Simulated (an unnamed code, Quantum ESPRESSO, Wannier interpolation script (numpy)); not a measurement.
**free-standing square Pt monolayer, spacing 3.288 A: intrinsic Hall effects**

Aim: the intrinsic anomalous Hall and Nernst conductivities of free-standing square Pt monolayer, spacing 3.288 A, and how far they are converged.

Program: the unnamed code. Level of theory: PBE, plane waves, spinors with spin–orbit coupling; Wannier interpolation. Results are calculated unless marked as measured.

### 1. Starting point

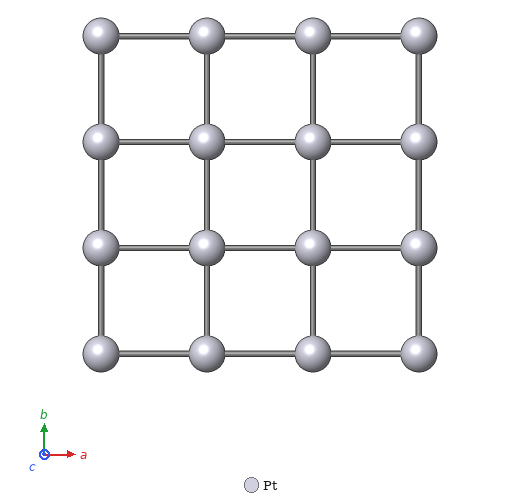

The cell as given, from above (platinum light grey). 3×3×1 cells are drawn. Some periodic images of atoms are drawn too.

The cell holds 1 atom: 1 Pt. Its edges and angles: a = 3.288 Å, b = 3.288 Å, c = 14.000 Å, α = 90.0°, β = 90.0°, γ = 90.0°. model lattice. Vacuum lies along c.

 

### 2. SCF on spinors

Without spin–orbit coupling the anomalous Hall conductivity of a collinear magnet vanishes, so the run uses two-component states. It also sets the energy scale for the windows of the Wannier step. With the coupling on, the direction of the moments lowers the symmetry and decides which components may be finite. A path through the zone is solved too, as a test for the model.

Starting order: parallel moments, majority spin along (0.00, 0.00, 1.00).

input.yaml

```yaml
crystal:
  lattice:
    - [3.288, 0.0, 0.0]
    - [0.0, 3.288, 0.0]
    - [0.0, 0.0, 14.0]
  atoms:
    - { symbol: Pt, position: [0.0, 0.0, 0.5], spin: 0.6, spin_axis: [0.0, 0.0, 1.0] }
kpoints:
  mp_grid: { grid: [6, 6, 1] }
  band_path:
    path: [[0.0, 0.0, 0.0], [0.0, 0.5, 0.0], [0.5, 0.5, 0.0], [0.0, 0.0, 0.0]]
    npoints: 15
scf:
  occupations: { method: fermi_dirac, width: 0.05 }
  n_extra_bands: 10
  max_iter: 120
hamiltonian:
  xc: pbe
  pseudopotentials: { kind: nc_fr }
magnetization:
  noncollinear: true
  spin_orbit: true
basis:
  ecutwfc: 910.0
output:
  write_bands: true
  eigenvalues: true
checkpoint:
  write: ck
```

On the command line:

```bash
> dft run input.yaml --threads 2 --pin off --max-ram 6144MiB --backend cpu --events-out ev --progress --plain --runs-dir out
```

Numbers of over 12 decimals in the logs are rounded to 6 here.

What it wrote:

```text
Warning: basis.ecutwfc = 910 eV is below the records' recommended 1142.878222 eV, and the density's cutoff is lower with it unless basis.ecutrho_ratio is high enough to keep the records' density cutoff: compare with a run at a higher cutoff
scf.n_extra_bands = 10 over 18 filled bands (N_el = 18.0): the run solves 28 bands
Engine: dft, x86_64-unknown-linux-gnu
Pseudopotentials: kind: nc_fr
Pseudopotential: Pt, nc_fr, valence charge 18, recommended cutoff 1142.878222 eV (normal), Pt.nc_fr.paw (PseudoDojo's, or run here from an input of PseudoDojo's: the run reads no file of this project's for it)
Functional definition: PBE
  parameter kappa = 0.804
  parameter beta = 0.066725
  exchange = pbe_x(kappa = kappa, mu = beta*pi^2/3)
  correlation = pbe_c(beta = beta)
Crystal: 1 atoms, lattice volume = 151.353 Å³
Basis set: ecut = 910 eV, 9393 PW (Γ)
Bands: 28, of which v1, the nominal top of the filled ones, is band 18 counted from 1 (17 counted from 0)
Symmetry: 8 space group operations + 8 with time reversal
Magnetic group: BNS 123.345 (UNI 1005), of the structure as read, at distance tolerance 5.3e-5 Å
k-points: 10 of 36 (time reversal used)
Projection manifold: j_resolved (fully-relativistic pseudo-atomic orbitals)
Non-local potential: Pt, projectors of the file, l = 0: 2, l = 1: 4, l = 2: 4, l = 3: 4
Initial density: superposition of atomic densities (neutral atoms: chi_scale 0, normalization atom)
Starting moments: Σ|m| = 0.6 μB on 1 of 1 site
Initial wavefunctions: pseudopotential atomic-orbital guess
Functional: x = pbe(κ = 0.804, μ = 0.219515), c = pbe(β = 0.066725)
SCF iter   1: F=—  HF=-3556.307634 eV  |F-HF|=—  |Δ(HF+E_count)|=         —  Δρ=1.99e-2  dr2=6.69e-1  dr2_m=3.81e-2  ethr=3.10e-3  |M|=6.33e-1 ∫|m|=6.35e-1 μB  |m|>n=1.4e-1 m-floor=1.4e-1 τ_xc=0.0e0 mc-row=1.4e-1  β_m=1.00  ⟨swp⟩=9.7  Hψ=1702  notcnv=0  defer=7
preconditioner: auto → none  [metal: Δε(μ)=0.054 eV  Ē_g=6.421 eV  σ=0.050 eV  W_gap=0.25  n_scr=12 (ndim 8)  ℏωp=9.5 eV  f_vac=0.710  D(μ)=5.00/eV (n_scr^D=38)  sad-step TF]
SCF iter   2: F=—  HF=-3556.198401 eV  |F-HF|=—  |Δ(HF+E_count)|=   1.09e-1  Δρ=9.56e-3  dr2=1.49e-1  dr2_m=2.33e-3  ethr=3.10e-3  |M|=6.72e-1 ∫|m|=6.81e-1 μB  |m|>n=2.4e-1 m-floor=2.4e-1 τ_xc=7.2e-4 mc-row=2.4e-1 uncertified=312  β_m=1.00  ⟨swp⟩=1.6  Hψ=378  notcnv=0  defer=18
SCF iter   3: F=—  HF=-3556.177380 eV  |F-HF|=—  |Δ(HF+E_count)|=   2.10e-2  Δρ=3.79e-3  dr2=1.08e-2  dr2_m=4.35e-3  ethr=8.27e-4  |M|=6.27e-1 ∫|m|=6.46e-1 μB  |m|>n=3.4e-1 m-floor=3.4e-1 τ_xc=2.1e-3 mc-row=3.4e-1 uncertified=244  β_m=0.30  ⟨swp⟩=2.0  Hψ=383  notcnv=0  defer=38
SCF iter   4: F=—  HF=-3556.180324 eV  |F-HF|=—  |Δ(HF+E_count)|=   2.94e-3  Δρ=2.67e-3  dr2=9.71e-3  dr2_m=1.98e-3  ethr=6.02e-5  |M|=6.56e-1 ∫|m|=6.83e-1 μB  |m|>n=1.5e-1 m-floor=1.6e-1 τ_xc=3.7e-3 mc-row=1.6e-1 uncertified=930  β_m=1.00  ⟨swp⟩=2.3  Hψ=443  notcnv=0  defer=44
SCF iter   5: F=—  HF=-3556.180375 eV  |F-HF|=—  |Δ(HF+E_count)|=   5.11e-5  Δρ=1.67e-3  dr2=7.09e-4  dr2_m=2.63e-3  ethr=5.40e-5  |M|=6.37e-1 ∫|m|=6.83e-1 μB  |m|>n=6.0e-2 m-floor=6.1e-2 τ_xc=5.1e-3 mc-row=6.1e-2 uncertified=9528  β_m=0.30  ⟨swp⟩=1.0  Hψ=248  notcnv=0  defer=44
SCF iter   6: F=—  HF=-3556.181401 eV  |F-HF|=—  |Δ(HF+E_count)|=   1.03e-3  Δρ=1.73e-3  dr2=1.28e-4  dr2_m=2.82e-3  ethr=3.94e-6  |M|=6.22e-1 ∫|m|=6.82e-1 μB  |m|>n=1.7e-2 m-floor=3.3e-2 τ_xc=6.6e-3 mc-row=3.3e-2 uncertified=30230  β_m=0.30  ⟨swp⟩=2.2  Hψ=361  notcnv=0  defer=44
SCF iter   7: F=—  HF=-3556.182395 eV  |F-HF|=—  |Δ(HF+E_count)|=   9.94e-4  Δρ=1.70e-3  dr2=2.51e-5  dr2_m=2.53e-3  ethr=7.13e-7  |M|=6.16e-1 ∫|m|=6.88e-1 μB  |m|>n=5.3e-3 m-floor=1.0e-2 τ_xc=8.0e-3 mc-row=1.0e-2 uncertified=33046  β_m=0.30  ⟨swp⟩=2.0  Hψ=416  notcnv=0  defer=44
SCF iter   8: F=—  HF=-3556.183446 eV  |F-HF|=—  |Δ(HF+E_count)|=   1.05e-3  Δρ=1.72e-3  dr2=4.75e-5  dr2_m=2.38e-3  ethr=1.39e-7  |M|=6.08e-1 ∫|m|=6.94e-1 μB  |m|>n=3.9e-4 m-floor=8.8e-4 τ_xc=9.3e-3 mc-row=8.8e-4 uncertified=29730  β_m=0.30  ⟨swp⟩=2.0  Hψ=461  notcnv=0  defer=44
Mixer restart at iter 8: flushing history
spin-set hold released at iteration 8 (site moments contracting): the magnetisation degrees of freedom join the quasi-Newton model from the next iteration; the mixer history was flushed
SCF iter   9: F=—  HF=-3556.184332 eV  |F-HF|=—  |Δ(HF+E_count)|=   8.86e-4  Δρ=1.71e-3  dr2=8.76e-5  dr2_m=2.24e-3  ethr=1.39e-7  |M|=6.00e-1 ∫|m|=6.99e-1 μB  |m|>n=0.0e0 m-floor=0.0e0 τ_xc=1.0e-2 mc-row=0.0e0 uncertified=24630  β_m=0.31  ⟨swp⟩=2.0  Hψ=455  notcnv=0  defer=44
[...]
SCF iter  32: F=-3556.192189 eV  HF=-3556.192242 eV  |F-HF|=5.29e-5  |Δ(HF+E_count)|=   1.28e-4  Δρ=3.20e-4  dr2=1.24e-4  dr2_m=5.04e-5  ethr=1.66e-10  |M|=3.47e-1 ∫|m|=6.98e-1 μB  |m|>n=0.0e0 m-floor=0.0e0 τ_xc=1.9e-2 mc-row=0.0e0  β_m=0.73  ⟨swp⟩=5.0  Hψ=910  notcnv=0  defer=10
SCF iter  33: F=-3556.192250 eV  HF=-3556.192246 eV  |F-HF|=3.77e-6  |Δ(HF+E_count)|=   3.98e-6  Δρ=1.58e-4  dr2=1.98e-5  dr2_m=1.79e-5  ethr=1.66e-10  |M|=3.40e-1 ∫|m|=6.98e-1 μB  |m|>n=0.0e0 m-floor=0.0e0 τ_xc=1.9e-2 mc-row=0.0e0  β_m=0.86  ⟨swp⟩=4.9  Hψ=908  notcnv=0  defer=10
SCF iter  34: F=-3556.192323 eV  HF=-3556.192325 eV  |F-HF|=1.83e-6  |Δ(HF+E_count)|=   7.87e-5  Δρ=1.79e-4  dr2=2.32e-5  dr2_m=1.77e-5  ethr=1.66e-10  |M|=3.31e-1 ∫|m|=6.98e-1 μB  |m|>n=0.0e0 m-floor=0.0e0 τ_xc=1.9e-2 mc-row=0.0e0  β_m=0.93  ⟨swp⟩=5.2  Hψ=912  notcnv=0  defer=10
SCF iter  35: F=-3556.192380 eV  HF=-3556.192377 eV  |F-HF|=3.05e-6  |Δ(HF+E_count)|=   5.26e-5  Δρ=1.42e-4  dr2=5.87e-6  dr2_m=1.36e-5  ethr=1.66e-10  |M|=3.67e-1 ∫|m|=7.04e-1 μB  |m|>n=0.0e0 m-floor=0.0e0 τ_xc=2.0e-2 mc-row=0.0e0  β_m=0.97  ⟨swp⟩=5.0  Hψ=894  notcnv=0  defer=10
SCF iter  36: F=-3556.192383 eV  HF=-3556.192378 eV  |F-HF|=5.39e-6  |Δ(HF+E_count)|=   4.43e-7  Δρ=1.25e-4  dr2=2.76e-6  dr2_m=1.04e-5  ethr=1.66e-10  |M|=3.86e-1 ∫|m|=7.19e-1 μB  |m|>n=0.0e0 m-floor=0.0e0 τ_xc=2.2e-2 mc-row=0.0e0  β_m=0.86  ⟨swp⟩=5.1  Hψ=920  notcnv=0  defer=10
SCF iter  37: F=-3556.192405 eV  HF=-3556.192405 eV  |F-HF|=1.77e-7  |Δ(HF+E_count)|=   2.79e-5  Δρ=3.56e-5  dr2=8.97e-7  dr2_m=6.66e-7  ethr=1.66e-10  |M|=3.85e-1 ∫|m|=7.15e-1 μB  |m|>n=0.0e0 m-floor=0.0e0 τ_xc=2.2e-2 mc-row=0.0e0  β_m=0.93  ⟨swp⟩=5.1  Hψ=912  notcnv=0  defer=12
SCF iter  38: F=-3556.192407 eV  HF=-3556.192407 eV  |F-HF|=8.56e-8  |Δ(HF+E_count)|=   1.66e-6  Δρ=1.97e-5  dr2=2.76e-7  dr2_m=2.00e-7  ethr=1.66e-10  |M|=3.82e-1 ∫|m|=7.14e-1 μB  |m|>n=0.0e0 m-floor=0.0e0 τ_xc=2.2e-2 mc-row=0.0e0  β_m=0.97  ⟨swp⟩=4.4  Hψ=705  notcnv=0  defer=12
SCF iter  39: F=-3556.192407 eV  HF=-3556.192407 eV  |F-HF|=1.16e-8  |Δ(HF+E_count)|=   2.85e-7  Δρ=5.04e-6  dr2=1.93e-8  dr2_m=4.27e-9  ethr=1.66e-10  |M|=3.83e-1 ∫|m|=7.13e-1 μB  |m|>n=0.0e0 m-floor=0.0e0 τ_xc=2.2e-2 mc-row=0.0e0  β_m=0.85  ⟨swp⟩=8.0  Hψ=1322  notcnv=0
SCF iter  40: F=-3556.192407 eV  HF=-3556.192407 eV  |F-HF|=2.50e-10  |Δ(HF+E_count)|=   1.30e-9  Δρ=1.04e-6  dr2=8.56e-10  dr2_m=5.80e-10  ethr=1.07e-10  |M|=3.82e-1 ∫|m|=7.13e-1 μB  |m|>n=0.0e0 m-floor=0.0e0 τ_xc=2.2e-2 mc-row=0.0e0  β_m=0.92  ⟨swp⟩=4.5  Hψ=888  notcnv=0
SCF iter  41: F=-3556.192407 eV  HF=-3556.192407 eV  |F-HF|=1.59e-11  |Δ(HF+E_count)|=  5.04e-10  Δρ=3.14e-7  dr2=7.99e-11  dr2_m=6.92e-11  ethr=4.76e-12  |M|=3.82e-1 ∫|m|=7.13e-1 μB  |m|>n=0.0e0 m-floor=0.0e0 τ_xc=2.2e-2 mc-row=0.0e0  ⟨swp⟩=4.5  Hψ=911  notcnv=0
at 10 of the mixer's solves, the last at iteration 29, it left a direction of its history that read negative out of its fit and stepped the other way along it
SCF 1 converged in 41 iterations: F = -3556.192407 eV  dr2 = 7.99e-11
NSCF: frozen V_eff on 46 k-points
SCF converged after 41 iterations
Magnetization: |M| = 0.3823 μB,  M = (-0.0000, -0.0000, +0.3823) μB
Absolute magnetization: 0.7132 μB (∫|m|)
  site 0: m = (-0.0000, -0.0000, +0.3403) μB, |m| = 0.3403 μB  (R = 1.36 Å)
Free energy (F): -3556.192407 eV
Harris-Foulkes:  -3556.192407 eV  (|F-HF|=1.59e-11)
Internal energy: -3556.155154 eV  (E = F + TS)
E sigma→0 (E₀):  -3556.173781 eV
Entropy (-TS):   -0.037253 eV (-37.253 meV/atom)
Fermi energy:    -3.124531 eV
--- Per-component energies (eV) ---
  E_band       = -572.797799
  E_kinetic    = 1016.754133
  E_local      = -7728.758115  (includes V_loc(G=0)·N_el)
  E_nonlocal   = 210.647308
  E_hartree    = 3192.891682
  E_xc         = -644.004843
  E_vxc        = -457.224736  (∫ρ·V_xc dr)
  E_ewald      = 396.314680
  E_smearing   = -0.037253  (= −TS)
  E_closure    = -0.000000  (closes the sum)
  Σ components = -3556.192407   (vs F -3556.192407, Δ=0.00e0)
--- Band table (eV; the first three rows and the last of 10) ---
  k-point 0: bands = [... 14 lower, -3.6197, -3.5548, -3.5065, -3.1449, -3.1349, -2.6788, -0.0665, 0.0034, ... 6 higher]
  k-point 1: bands = [... 14 lower, -3.7255, -3.6629, -3.5095, -3.2866, -3.2073, -2.8116, 0.4743, 0.5506, ... 6 higher]
  k-point 2: bands = [... 14 lower, -3.7478, -3.5131, -3.3899, -3.3331, -3.1961, -2.8866, 1.7168, 1.7694, ... 6 higher]
  k-point 9: bands = [... 14 lower, -3.4533, -3.1853, -2.8462, -2.5211, 1.2371, 1.3793, 1.4693, 1.6062, ... 6 higher]
```

The job ended after 2.1 min (2 threads of Intel Xeon at 2.70GHz, shared host; peak memory 1 GiB).

The column dr2 measures how far the density is from self-consistency, as an energy; F and HF (Harris–Foulkes) agree once it is small.

Numbers from this step:

```yaml
fermi_energy: -3.125 eV
magnetization: 0.3823 μB
```

Spin moment about the atom, smooth weight 0.5 Å wide by atom:

```tsv
atom	x (μB)	y (μB)	z (μB)	size
Pt1	0.000	0.000	0.266	0.266
```

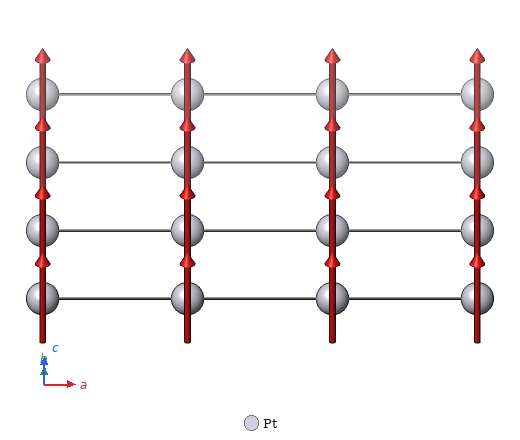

Spin moment about the atom, smooth weight 0.5 Å wide as arrows, the longest 0.266 μB. 3×3×1 cells are drawn. Some periodic images of atoms are drawn too.

The run ends ferromagnetic, in the typed pattern.

The cutoff lies under the one recommended for these potentials, to save time; total energies need not be converged at it.

### 3. The Wannier set

Hall sums need up to millions of k-points, far too many to solve directly. Wannier functions carry the Hamiltonian from a coarse mesh to any point. States in the frozen window are kept exactly on the mesh, and the wide outer window gives the s and p orbitals states to project on.

Trial orbitals: Pt 6s, Pt 6p and Pt 5d (18 spinor functions). The windows are counted from the Fermi energy of the run before: outer to 38.0 eV above it, frozen to 3.0 eV.

input.yaml, the sections that differ from step 2:

```yaml
kpoints:
  mp_grid: { grid: [6, 6, 1] }
checkpoint:
  read: ck
  post_process_only: true
output:
  wannier:
    kmesh: [4, 4, 1]
    projections:
      - { species: Pt, l: s, shell: 6 }
      - { species: Pt, l: p, shell: 6 }
      - { species: Pt, l: d, shell: 5 }
    seedname: w
    disentanglement:
      window: [-6.48, 34.88]
      frozen_window: [-6.48, -0.12]
      conv_tol: 1.0e-07
      mix: 1.0
    minimise: true
    conv_tol: 1.0e-05
    max_iter: 1500
    write_tb: true
    ahc: { kmesh: [16, 16, 1], sigma_tolerance_s_per_cm: 50.0 }
# crystal, scf, hamiltonian, magnetization, basis: as in step 2
```

What it wrote:

```text
[...]
Pt: the file doesn't list 6p, so it is added from the neutral free atom
[...]
Crystal: 1 atoms, lattice volume = 151.353 Å³
Basis set: ecut = 910 eV, 9393 PW (Γ)
Bands: 28, of which v1, the nominal top of the filled ones, is band 18 counted from 1 (17 counted from 0)
Symmetry: 8 space group operations + 8 with time reversal
[...]
k-points: 10 of 36 (time reversal used)
Projection manifold: j_resolved (fully-relativistic pseudo-atomic orbitals)
[...]
Stability of the state it starts from, as read at its close in the noncollinear treatment: not read negative (Ritz values of 1 − χ₀K, real part plus size of imaginary part, from 0.084 to 0.090, by its mixing steps under the symmetry group of the SCF that read it)
Starting moments: Σ|m| = 0.6 μB on 1 of 1 site; this step starts from the density that it was given
[...]
NSCF: frozen V_eff on 10 k-points
SCF 1: post-processed at a frozen density
[...]
WARN: eigensolver did not converge (k=5): 1 band(s) unlocked after 2 eigensolves, warm-restarted (20 sweeps on the last) at ethr=2.04e-12 eV (storage-precision floor; scheduled 1.00e-12 eV) (lowest unlocked band 27, counted from 0; max residual 1.24e-5 eV among the unlocked bands, 1.24e-5 eV over every band; other slots of this pass that fall short are told together in one closing line; warning suppressed until the next SCF loop or pass starts)
the Wannier pass solved 8 of the 16 points of its mesh, and has the states at the others by symmetry: states obtained by the crystal's operations at points that were solved too leave a residual of 2.53e-13 eV (read by the count's bands and the next), within 3.33e-5 eV
[...]
post-processed at a frozen density (a non-self-consistent diagonalisation pass)
Frozen density: held to its close (this run's Kohn–Sham map moves it by 1.009 times the closing residual that it is held to, a close tighter than 2.5e-8 e/Å³ being held as that figure; up to 4 times is held)
Magnetization: |M| = 0.3823 μB,  M = (+0.0000, +0.0000, +0.3823) μB
Absolute magnetization: 0.7132 μB (∫|m|)
  site 0: m = (+0.0000, +0.0000, +0.3403) μB, |m| = 0.3403 μB  (R = 1.36 Å)
Free energy (F): -3556.192407 eV
[...]
Internal energy: -3556.155154 eV  (E = F + TS)
E sigma→0 (E₀):  -3556.173781 eV
Entropy (-TS):   -0.037253 eV (-37.253 meV/atom)
Fermi energy:    -3.124531 eV
[...]
--- Band table (eV; the first three rows and the last of 10) ---
  k-point 0: bands = [... 14 lower, -3.6197, -3.5548, -3.5065, -3.1449, -3.1349, -2.6788, -0.0665, 0.0034, ... 6 higher]
  k-point 1: bands = [... 14 lower, -3.7255, -3.6629, -3.5095, -3.2866, -3.2073, -2.8116, 0.4743, 0.5506, ... 6 higher]
  k-point 2: bands = [... 14 lower, -3.7478, -3.5131, -3.3899, -3.3331, -3.1961, -2.8866, 1.7168, 1.7694, ... 6 higher]
  k-point 9: bands = [... 14 lower, -3.4533, -3.1853, -2.8462, -2.5211, 1.2371, 1.3793, 1.4693, 1.6062, ... 6 higher]
Wannier search: line search 1 of at most 1500: gauge-dependent spread (as the search counts it) 10.9759550 Å², largest recent change 2.4e0 Å² and fall left 3.4e-2 Å² against conv_tol 1.0e-5 Å², 0 stops escaped
[...]
WARN: <dir> by an estimate from the overlaps, the levels of the selected subspace lie 0.025 eV from the frozen bands on average, midway between mesh points. Up to 0.02 eV counts as a good interpolation. More projections, another frozen window or a finer output.wannier.kmesh can bring them closer
WARN: <dir> 18 periodic images of 18 elements of H(R) lie 4.88e-4 to 1.95e-3 Å beyond their element's nearest image, near the 9.77e-4 Å window within which an element is shared among its images; whether they share it moves the interpolated H(k) by 1.9e-2 eV (Frobenius norm, root mean square over the Brillouin zone); at the model's own mesh points H(k) does not change
```

Elapsed: 4.1 min, on 2 threads; peak memory 2.2 GiB.

Read from the output:

| Item | Value |
| --- | --- |
| gauge-invariant spread | 15.64 Å² |
| total spread | 20.06 Å² |
| line searches of the spread | 110 |
| subspace iterations | 51 |
| mean miss of frozen states between mesh points | 0.02550 eV |

w.ahc.toml

```text
mesh = [16, 16, 1]
sigma_tolerance_s_per_cm = 50.0
# the errors of sigma are of its sum over the zone: they say nothing of the Wannier model that is summed
dis_n_iter = 51
dis_converged = true
minimise_n_iter = 110
minimise_converged = true
minimise_end = "settled"
b_vectors_match_mmn = true
fermi_source = "both-meshes"

[[fermi]]
fermi_ev = -3.1418
sigma_source = "wannier-interpolation"
sigma_s_per_cm = [0.6110, 0.7767, 118.1395]

[fermi.scan]
fermi_ev = -3.1418
bz_sum = "stratified"
sigma_s_per_cm = [0.6110, 0.7767, 118.1395]
sigma_error_s_per_cm = [0.1200, 0.1634, 15.1413]
stratified_sigma_s_per_cm = [0.6110, 0.7767, 118.1395]
stratified_standard_error_s_per_cm = [0.1200, 0.1634, 15.1413]
near_crossing_error_s_per_cm = 47.3511
filled_states_min_max = [8, 12]
cells_refined = 6

[fermi.scan.terms_ang2]
omega_bar = [0.0000, 0.0000, 0.0008]
d_a = [-0.0038, -0.0048, -0.0168]
d_d = [0.0000, 0.0000, -0.7185]
```

The run warns that some states missed the solver's threshold; the test on the path below shows whether that reached the model.

[end of part 1 of 2]

[Logs and program files are shortened in this print: banners, set-up blocks, solver, clock and traceback lines can be left out without a mark of their own.]

[Logs are printed without paths, hosts, clocks, repeated set-up lines and the standing remarks that a program may print on its own settings, such as how far it seeks lower states.]

[Hosts, paths, dates, database ids (printed as entryN), source tags and the programs' standing remarks are cut or masked in the printed files.]

[Where a cell is said to come from a database of computed structures, the database is the Materials Project.]

[Lattice constants of own cells that a recipe calls measured were typed without a cited source.]

[This study's Quantum ESPRESSO runs used version 7.5.]
